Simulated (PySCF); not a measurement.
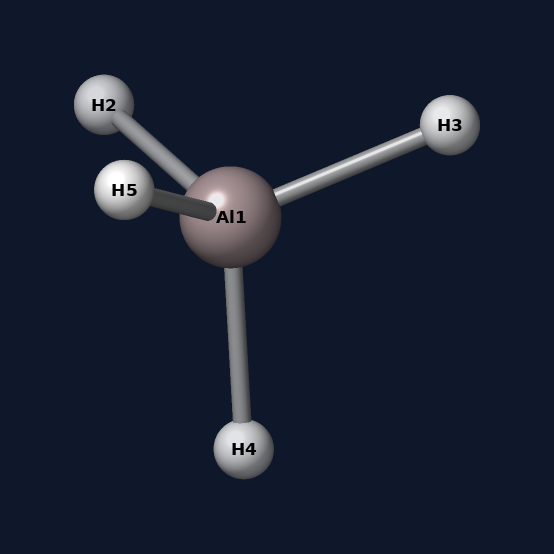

Numbered structure. Charge −1, singlet. Computed geometry: PBE0-D3(BJ)/def2-SVP optimisation. No frequency run is at hand to confirm it as a minimum.

What are the angles H2–Al1–H3?

```csv
angle,degrees
H2–Al1–H3,109.5
```

Cost: the PBE0-D3(BJ)/def2-SVP geometry optimisation behind this (5 atoms in its input) needed 1.1 s (wall time) on one thread (processor not recorded).
